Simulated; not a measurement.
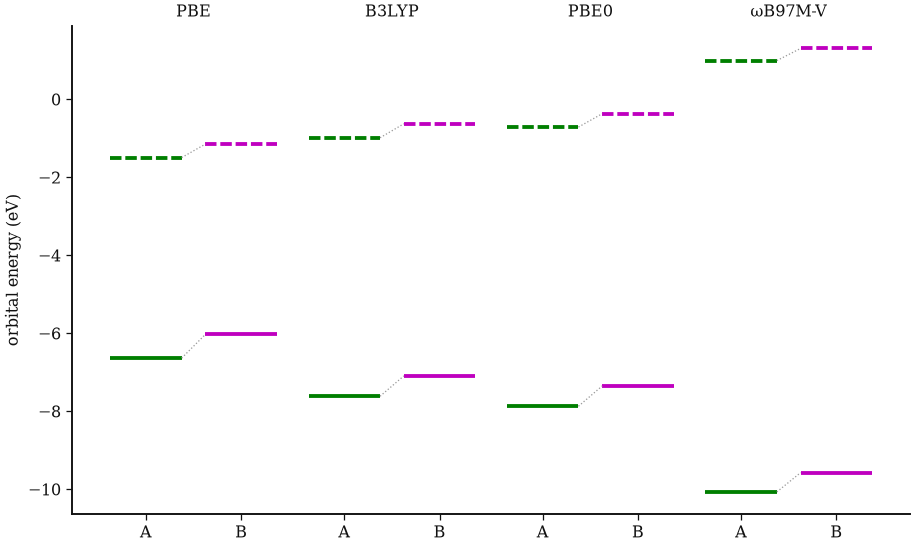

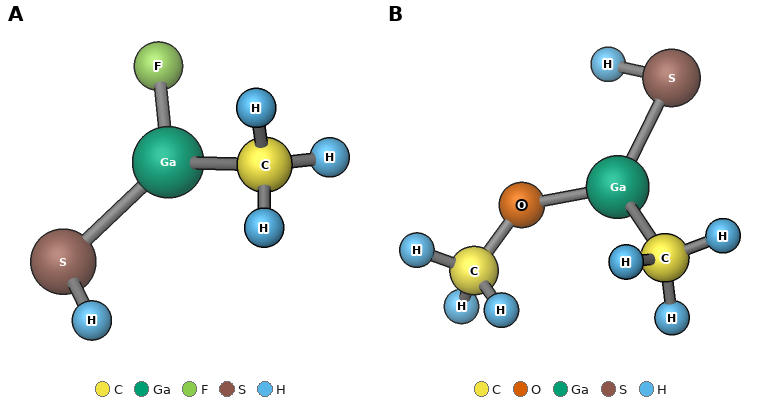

One change: A, CH₄FGaS (SMILES [CH3][Ga]([F])[SH]), becomes B, C₂H₇GaOS (SMILES C[O][Ga]([CH3])[SH]). F on Ga is replaced by CH₃O (bound through O). HOMO (solid) and LUMO (dashed) computed in def2-TZVPP at PBE0-D4/def2-TZVP geometries, both minima by their frequencies, gas phase. Empty levels above zero depend strongly on the basis.

### What does the change do to HOMO and LUMO?

PBE: the HOMO rises by 0.61 eV, the LUMO rises by 0.35 eV, and the separation goes from 5.14 to 4.88 eV. B3LYP: the HOMO rises by 0.52 eV, the LUMO rises by 0.36 eV, and the separation goes from 6.63 to 6.47 eV. PBE0: the HOMO rises by 0.52 eV, the LUMO rises by 0.34 eV, and the separation goes from 7.16 to 6.98 eV. ωB97M-V: the HOMO rises by 0.50 eV, the LUMO rises by 0.31 eV, and the separation goes from 11.06 to 10.88 eV.

### Do the functionals agree on the effect?

They agree on the direction for both levels; the HOMO shift lies between 0.50 and 0.61 eV and the LUMO shift between 0.31 and 0.36 eV, while the separations themselves differ by up to 6.0 eV between functionals.

Note: one conformer of each flexible molecule.
